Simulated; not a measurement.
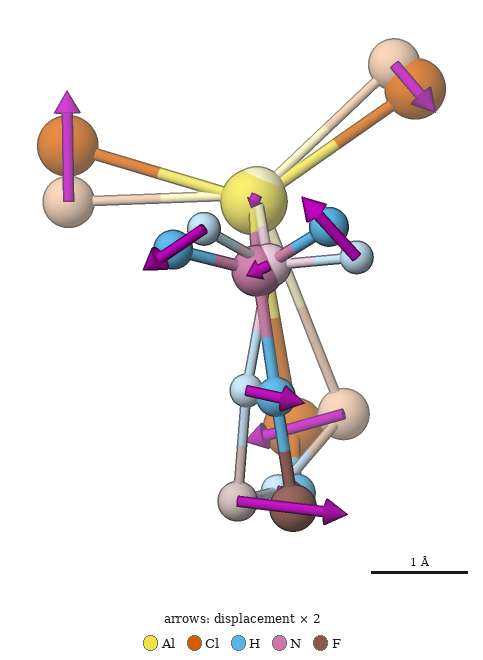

This is a constrained relaxation of AlNH4Cl3F. The starting structure is drawn faded, the final one solid; purple arrows show the displacements, 2 times their true length. The two geometries are superimposed by the best rigid fit.

The picture is a ball-and-stick view, seen from a free direction.

The reaction that was planned forms Al1–N6, H5–F8, Cl2–H7 and breaks Al1–Cl2, H5–N6, H7–F8 (atoms numbered from 1 in input order).

Computed with RKS PBE0-D4/def2-SVP.

Input file:
```yaml
crystal:
  periodic: [false, false, false]
  atoms:
    - {symbol: Al, position_ang: [-1.177700, -0.254300, -0.881800]}
    - {symbol: Cl, position_ang: [0.602400, 1.456400, -1.706700]}
    - {symbol: Cl, position_ang: [-0.610000, -1.987900, -1.756000]}
    - {symbol: Cl, position_ang: [-2.942200, 0.732100, -0.844100]}
    - {symbol: H, position_ang: [1.098100, -0.073100, 0.851200]}
    - {symbol: N, position_ang: [-0.191800, -0.278000, 1.127100]}
    - {symbol: H, position_ang: [1.778200, 0.818700, -0.579200]}
    - {symbol: F, position_ang: [2.169600, 0.262300, 0.405900]}
    - {symbol: H, position_ang: [-0.258000, -1.149500, 1.636700]}
    - {symbol: H, position_ang: [-0.468500, 0.473200, 1.746900]}
basis:
  gaussian: {orbitals: def2-SVP}
hamiltonian: {xc: pbe0, dispersion: d4}
relax: {f_tol: 0.04, max_steps: 150, escape_saddle: false, constraints: [{distance: [0, 5]}, {distance: [4, 7]}, {distance: [1, 6]}, {distance: [0, 1]}, {distance: [4, 5]}, {distance: [6, 7]}]}
```

Run as
```bash
dft run in.yaml --threads 8 --pin off --events-out ev --progress --plain --max-ram 19148MiB
```

Question: What happened in the run?

Answer: After 10 geometry steps the energy has fallen by 0.168 eV. The largest force component left free by the constraints goes from 1.2 to 0.035 eV/Å. The forces were under the threshold at step 7 (counted from 0), but the run went on from there. The largest move after the best rigid fit is that of F8, 0.60 Å. By element the largest moves are F 0.60 Å, Cl 0.59 Å, H 0.44 Å, N 0.14 Å, Al 0.08 Å. Near-neighbour distances that change, for instance: Al1–Cl3 2.023 → 2.090 Å, N6–H10 1.012 → 1.021 Å. Among the angles between lasting bonds that change: Cl3–Al1–Cl4 132.2° → 123.7°, Al1–N6–H9 115.6° → 110.2°, Cl2–Al1–Cl3 103.6° → 108.3°.

Cost: the PBE0-D4/def2-SVP run behind this (10 atoms in its input) took 36 s of wall time on 8 threads of Intel Xeon at 2.5 GHz. The host was shared with other jobs. The program was a development build.
